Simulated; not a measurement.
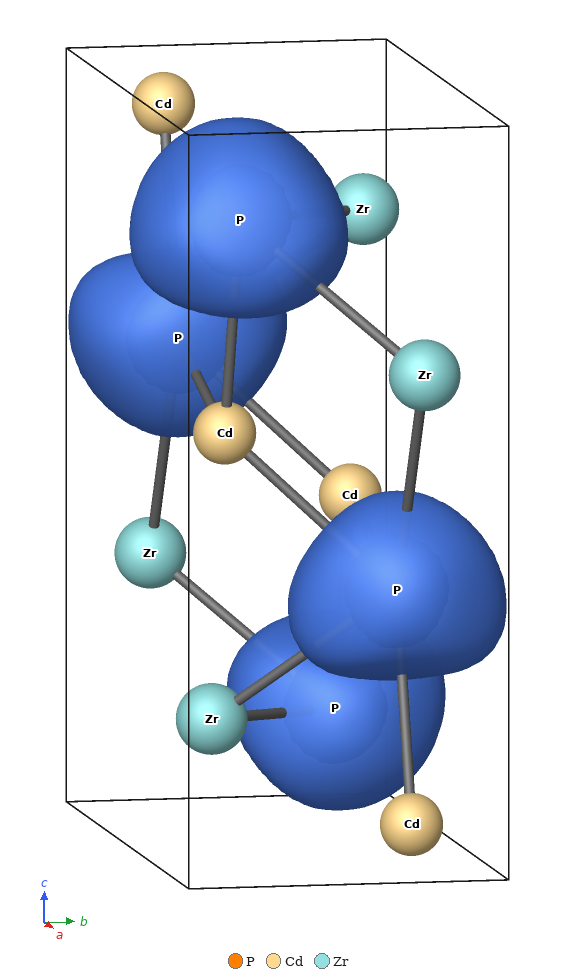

Figure 1: ZrCdP. Isosurface of the ELF at 0.65 (blue), seen slightly off an axis. Core shells are left out. Sticks mark near contacts.

Space group Pnma; built by placing these elements on a known structure type; not relaxed (largest force 1.4 eV/Å); computed pressure about −8 GPa in this cell.

Level of theory: DFT, PAW plane waves, PBE.

Core electrons are frozen (PAW), and the valence fields are smoothed inside the atomic spheres.

Q: Identify the bonds, lone pairs and shells in this picture.

A: At this value the surface marks out four regions wrapped around P (the valence shell of each), counted in one cell of 12 atoms. Any copies at cell faces, edges or corners count once.

Values along some short contacts:
Cd–P (2.72 Å): the ELF peaks at about 0.80 in the valence shell of P, 0.8 Å from its nucleus, and drops to about 0.15 between the two atoms. Zr–P (2.89 Å): the ELF peaks at about 0.85 in the valence shell of P, 0.9 Å from its nucleus, and is about 0.35 at the midpoint.

Q: Which way does charge flow, and how much by Bader's partition?

A: Electrons move from Zr towards P. Bader charges: P −1.29, Cd +0.04 and Zr +1.25 e.

The run behind this (12 atoms in its input) took 1.8 min (wall time) on one thread (processor not recorded). The program was a development build.
